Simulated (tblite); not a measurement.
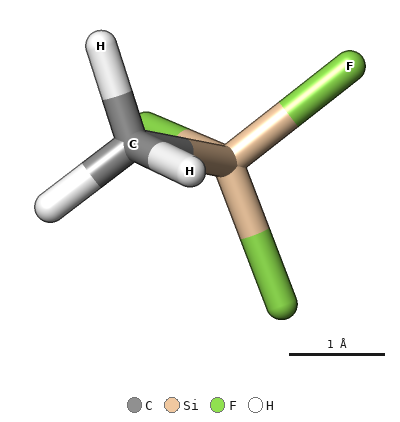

Figure 1. The starting structure (stick view, seen at a tilt).

# Geometry relaxation of CH$_{3}$F$_{3}$Si (charge +1)

CH$_{3}$F$_{3}$Si, charge +1, multiplicity 2, computed with GFN2-xTB geometry optimisation, gas phase (tblite 0.8.0).

The input
```
{"job": {"kind": "relax", "xc": "GFN2-xTB", "basis": "xTB"}, "charge": 1, "multiplicity": 2}
C      1.011900    -0.061800    -0.072600
Si    -0.839700     0.060900     0.022100
F     -1.534700    -0.910300    -1.019100
F     -1.366300     1.555100    -0.245400
F     -1.368400    -0.380300     1.506200
H      1.326200    -1.077600     0.154100
H      1.468400     0.643300     0.633500
H      1.346300     0.212500    -1.076100
```

The first line tells a small driver script what to run in tblite; the rest is the geometry in Å.

Command:
```bash
OMP_NUM_THREADS=1 python <driver script> task.json out
```

What the program printed
```
step      E/eV     max force
  0    -521.81872    3.765
  1    -522.06923    1.432
  2    -522.11869    0.647
  3    -522.13433    0.385
  4    -522.14900    0.178
  5    -522.15135    0.178
  6    -522.15619    0.214
  7    -522.16120    0.228
  8    -522.16540    0.170
  9    -522.16713    0.093
 10    -522.16788    0.092
 11    -522.16867    0.077
 12    -522.16920    0.054
 13    -522.16935    0.017
 14    -522.16937    0.006
```

Trajectory as extended XYZ (Å, eV, eV/Å), 15 frames, from step=0 to step=14
```
8
Properties=species:S:1:pos:R:3:forces:R:3 step=0 energy=-521.81872
C     1.0119   -0.0618   -0.0726    2.1580   0.2180  -0.0800
Si   -0.8397    0.0609    0.0221   -3.5610   0.3870   1.1590
F    -1.5347   -0.9103   -1.0191    0.5010   0.4080   0.4060
F    -1.3663    1.5551   -0.2454    0.6650  -1.2370   0.2060
F    -1.3684   -0.3803    1.5062    0.8530   0.5170  -1.7210
H     1.3262   -1.0776    0.1541   -0.1530  -0.3900   0.1350
H     1.4684    0.6433    0.6335   -0.2280   0.0620   0.2090
H     1.3463    0.2125   -1.0761   -0.2340   0.0340  -0.3150
8
Properties=species:S:1:pos:R:3:forces:R:3 step=1 energy=-522.06923
C     1.0427   -0.0587   -0.0737    0.7210  -0.0140  -0.0750
Si   -0.8906    0.0664    0.0386   -1.3650  -0.0060   0.4320
F    -1.5275   -0.9044   -1.0133    0.2810   0.0660   0.0400
F    -1.3568    1.5375   -0.2425    0.3090  -0.2080   0.0250
F    -1.3562   -0.3729    1.4816    0.4010   0.1550  -0.4810
H     1.3240   -1.0831    0.1560   -0.1330  -0.3150   0.1090
H     1.4651    0.6442    0.6365   -0.0700   0.2490   0.3630
H     1.3429    0.2130   -1.0806   -0.1430   0.0740  -0.4120
8
Properties=species:S:1:pos:R:3:forces:R:3 step=2 energy=-522.11869
C     1.0600   -0.0589   -0.0754    0.2940   0.0070  -0.0260
Si   -0.9230    0.0665    0.0489   -0.2710   0.0320  -0.3670
F    -1.5210   -0.9027   -1.0122    0.1310  -0.1500  -0.1900
F    -1.3496    1.5321   -0.2418    0.1450   0.2830  -0.0660
F    -1.3468   -0.3691    1.4699    0.0380  -0.1810   0.6200
H     1.3209   -1.0904    0.1585   -0.1210  -0.1790   0.0660
H     1.4634    0.6498    0.6447   -0.0860   0.1460   0.2320
H     1.3396    0.2147   -1.0899   -0.1290   0.0420  -0.2690
8
Properties=species:S:1:pos:R:3:forces:R:3 step=3 energy=-522.13433
C     1.0694   -0.0587   -0.0762    0.1200   0.0100  -0.0100
Si   -0.9359    0.0672    0.0457   -0.0680  -0.0300   0.0010
F    -1.5172   -0.9046   -1.0148    0.0520  -0.2450  -0.2920
F    -1.3454    1.5350   -0.2426    0.1040   0.3540  -0.0800
F    -1.3438   -0.3710    1.4767    0.1010  -0.1010   0.3560
H     1.3183   -1.0950    0.1602   -0.1060  -0.0780   0.0400
H     1.4615    0.6533    0.6503   -0.0880   0.0720   0.1430
H     1.3367    0.2157   -1.0964   -0.1160   0.0190  -0.1580
8
Properties=species:S:1:pos:R:3:forces:R:3 step=4 energy=-522.14900
C     1.0845   -0.0582   -0.0775   -0.1370   0.0150  -0.0010
Si   -0.9557    0.0670    0.0464    0.0210  -0.0090   0.0230
F    -1.5114   -0.9130   -1.0254    0.0970  -0.0910  -0.1180
F    -1.3373    1.5462   -0.2455    0.1290   0.0950  -0.0270
F    -1.3361   -0.3744    1.4889    0.1290  -0.0230   0.0930
H     1.3124   -1.1023    0.1632   -0.0700   0.0840  -0.0070
H     1.4570    0.6592    0.6604   -0.0810  -0.0480  -0.0140
H     1.3303    0.2174   -1.1079   -0.0870  -0.0230   0.0500
8
Properties=species:S:1:pos:R:3:forces:R:3 step=5 energy=-522.15135
C     1.0854   -0.0578   -0.0778   -0.1770   0.0180   0.0080
Si   -0.9597    0.0669    0.0466    0.0060  -0.0210   0.0280
F    -1.5085   -0.9158   -1.0290    0.1170  -0.0280  -0.0460
F    -1.3335    1.5495   -0.2464    0.1330   0.0160  -0.0110
F    -1.3325   -0.3754    1.4928    0.1360   0.0050   0.0000
H     1.3101   -1.1024    0.1637   -0.0600   0.0890  -0.0110
H     1.4548    0.6596    0.6622   -0.0760  -0.0570  -0.0350
H     1.3276    0.2174   -1.1094   -0.0780  -0.0220   0.0680
8
Properties=species:S:1:pos:R:3:forces:R:3 step=6 energy=-522.15619
C     1.0820   -0.0567   -0.0781   -0.2120   0.0170   0.0200
Si   -0.9672    0.0662    0.0469   -0.0030  -0.0140   0.0180
F    -1.4996   -0.9214   -1.0365    0.1300   0.0700   0.0670
F    -1.3227    1.5558   -0.2483    0.1260  -0.1220   0.0190
F    -1.3221   -0.3772    1.5001    0.1290   0.0440  -0.1330
H     1.3042   -1.1002    0.1642   -0.0440   0.0570  -0.0090
H     1.4486    0.6587    0.6645   -0.0640  -0.0430  -0.0450
H     1.3204    0.2167   -1.1103   -0.0620  -0.0090   0.0650
8
Properties=species:S:1:pos:R:3:forces:R:3 step=7 energy=-522.16120
C     1.0721   -0.0550   -0.0778   -0.1770   0.0070   0.0240
Si   -0.9730    0.0653    0.0472    0.0160  -0.0190   0.0010
F    -1.4874   -0.9263   -1.0437    0.1140   0.1280   0.1370
F    -1.3084    1.5603   -0.2500    0.0930  -0.1850   0.0330
F    -1.3083   -0.3784    1.5061    0.0960   0.0610  -0.1980
H     1.2968   -1.0959    0.1645   -0.0360  -0.0090   0.0010
H     1.4403    0.6564    0.6654   -0.0530   0.0010  -0.0270
H     1.3113    0.2156   -1.1090   -0.0530   0.0150   0.0280
8
Properties=species:S:1:pos:R:3:forces:R:3 step=8 energy=-522.16540
C     1.0580   -0.0535   -0.0771   -0.0630  -0.0110   0.0190
Si   -0.9747    0.0640    0.0471    0.0540  -0.0070  -0.0130
F    -1.4747   -0.9287   -1.0479    0.0620   0.1060   0.1180
F    -1.2941    1.5614   -0.2510    0.0440  -0.1480   0.0270
F    -1.2945   -0.3786    1.5083    0.0440   0.0450  -0.1510
H     1.2896   -1.0912    0.1645   -0.0390  -0.0730   0.0140
H     1.4319    0.6538    0.6650   -0.0480   0.0510   0.0070
H     1.3022    0.2148   -1.1062   -0.0540   0.0380  -0.0210
8
Properties=species:S:1:pos:R:3:forces:R:3 step=9 energy=-522.16713
C     1.0501   -0.0531   -0.0764    0.0370  -0.0230   0.0090
Si   -0.9725    0.0635    0.0468    0.0810  -0.0040  -0.0170
F    -1.4689   -0.9279   -1.0476    0.0160   0.0390   0.0450
F    -1.2880    1.5593   -0.2510    0.0100  -0.0480   0.0080
F    -1.2886   -0.3780    1.5067    0.0100   0.0130  -0.0490
H     1.2862   -1.0900    0.1646   -0.0450  -0.0800   0.0160
H     1.4277    0.6532    0.6643   -0.0500   0.0620   0.0210
H     1.2977    0.2150   -1.1047   -0.0590   0.0410  -0.0330
8
Properties=species:S:1:pos:R:3:forces:R:3 step=10 energy=-522.16788
C     1.0483   -0.0534   -0.0760    0.0700  -0.0230   0.0030
Si   -0.9700    0.0632    0.0465    0.0910   0.0020  -0.0110
F    -1.4671   -0.9269   -1.0465   -0.0080  -0.0070  -0.0060
F    -1.2861    1.5576   -0.2508   -0.0030   0.0120  -0.0050
F    -1.2867   -0.3774    1.5050   -0.0040  -0.0050   0.0120
H     1.2844   -1.0911    0.1648   -0.0430  -0.0580   0.0120
H     1.4255    0.6542    0.6643   -0.0480   0.0480   0.0150
H     1.2953    0.2158   -1.1047   -0.0560   0.0320  -0.0200
8
Properties=species:S:1:pos:R:3:forces:R:3 step=11 energy=-522.16867
C     1.0483   -0.0543   -0.0756    0.0750  -0.0170  -0.0020
Si   -0.9660    0.0630    0.0461    0.0770   0.0020  -0.0010
F    -1.4651   -0.9259   -1.0456   -0.0230  -0.0390  -0.0420
F    -1.2841    1.5561   -0.2507   -0.0100   0.0570  -0.0140
F    -1.2847   -0.3770    1.5034   -0.0110  -0.0170   0.0510
H     1.2815   -1.0936    0.1654   -0.0300  -0.0210   0.0040
H     1.4222    0.6563    0.6648   -0.0370   0.0210   0.0030
H     1.2915    0.2174   -1.1053   -0.0410   0.0160   0.0010
8
Properties=species:S:1:pos:R:3:forces:R:3 step=12 energy=-522.16920
C     1.0497   -0.0551   -0.0752    0.0450  -0.0080  -0.0020
Si   -0.9623    0.0628    0.0457    0.0370   0.0030   0.0040
F    -1.4635   -0.9258   -1.0455   -0.0190  -0.0350  -0.0370
F    -1.2821    1.5559   -0.2508   -0.0060   0.0480  -0.0130
F    -1.2828   -0.3769    1.5030   -0.0090  -0.0150   0.0430
H     1.2785   -1.0961    0.1660   -0.0100   0.0070  -0.0020
H     1.4187    0.6583    0.6655   -0.0180  -0.0020  -0.0060
H     1.2875    0.2189   -1.1060   -0.0190   0.0020   0.0140
8
Properties=species:S:1:pos:R:3:forces:R:3 step=13 energy=-522.16935
C     1.0509   -0.0555   -0.0751    0.0130  -0.0020   0.0000
Si   -0.9610    0.0628    0.0456    0.0060   0.0010   0.0030
F    -1.4629   -0.9263   -1.0461   -0.0070  -0.0110  -0.0110
F    -1.2812    1.5565   -0.2511    0.0000   0.0160  -0.0060
F    -1.2820   -0.3771    1.5036   -0.0030  -0.0060   0.0130
H     1.2771   -1.0969    0.1662    0.0030   0.0090  -0.0030
H     1.4170    0.6591    0.6657   -0.0060  -0.0060  -0.0050
H     1.2857    0.2195   -1.1061   -0.0060  -0.0010   0.0100
8
Properties=species:S:1:pos:R:3:forces:R:3 step=14 energy=-522.16937
C     1.0512   -0.0556   -0.0751    0.0020  -0.0010   0.0010
Si   -0.9611    0.0628    0.0456   -0.0020   0.0010   0.0010
F    -1.4629   -0.9266   -1.0464   -0.0030  -0.0010   0.0010
F    -1.2810    1.5569   -0.2513    0.0030   0.0020  -0.0030
F    -1.2819   -0.3773    1.5039    0.0000  -0.0020   0.0000
H     1.2771   -1.0968    0.1662    0.0050   0.0030  -0.0020
H     1.4168    0.6590    0.6657   -0.0020  -0.0020  -0.0010
H     1.2854    0.2195   -1.1060   -0.0030   0.0000   0.0040
```

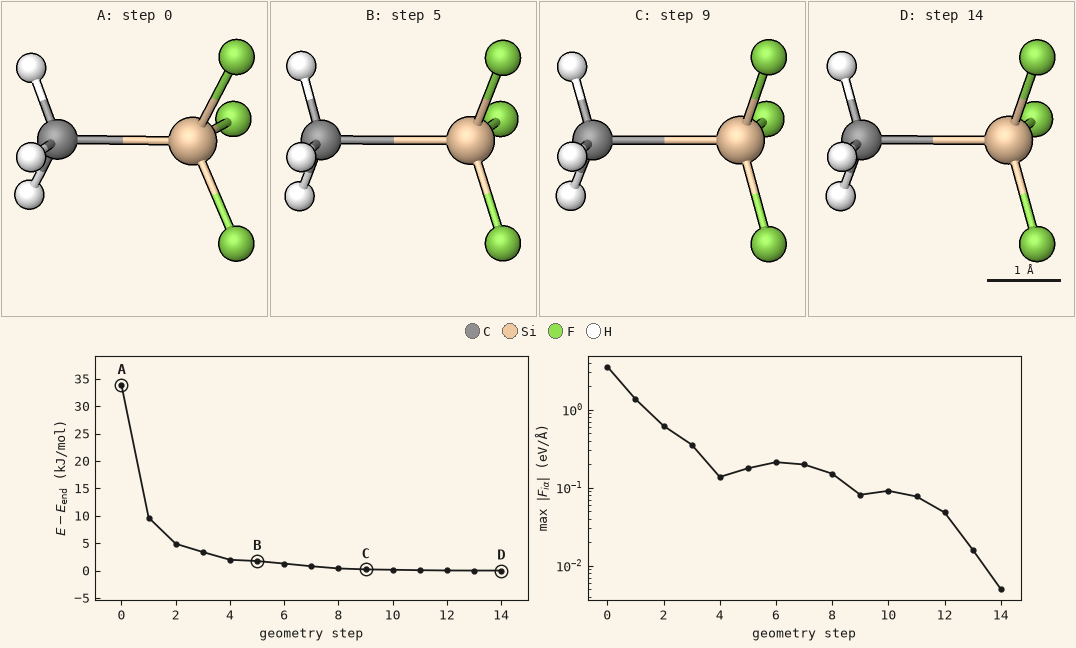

Figure 2. Frames of the relaxation (ball-and-stick view, seen on its broad side) above the curves, on which the letters mark them (steps are counted from 0).

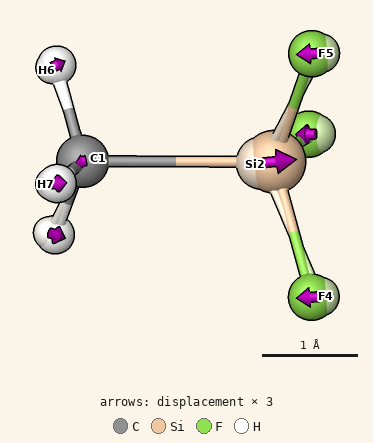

Figure 3. Start (faint) and end (solid) with the displacements as pink arrows, magnified 3 times (ball-and-stick view, seen on its broad side). The two geometries are laid on each other by the best rigid fit. The atom that moves furthest after the best rigid fit is Si2 (0.12 Å). By element the largest moves are Si 0.12 Å, F 0.09 Å, H 0.07 Å, C 0.04 Å. Distances before and after: C1–Si2 1.858 → 2.019 Å, Si2–F5 1.636 → 1.557 Å, Si2–F4 1.607 → 1.557 Å, Si2–F3 1.584 → 1.557 Å. Among the angles that change: C1–Si2–F4 112.3° → 104.5°, F3–Si2–F5 106.8° → 114.3°, C1–Si2–F3 111.3° → 104.0°. The energy falls by 33.8 kJ/mol in 14 geometry steps. Largest force component: 3.6 eV/Å at the start, 0.005 eV/Å at the end. (Atoms are counted from 1 in the order of the input.)

Results in brief

```csv
quantity,value
outcome,converged
total energy,−522.1694 eV
hardware,"1 CPU thread, shared host"
peak memory,0.38 GiB
```

The GFN2-xTB geometry optimisation behind this (8 atoms in its input) needed 0.08 s of wall time on one thread of Arm Neoverse N1. The machine was shared with other jobs.
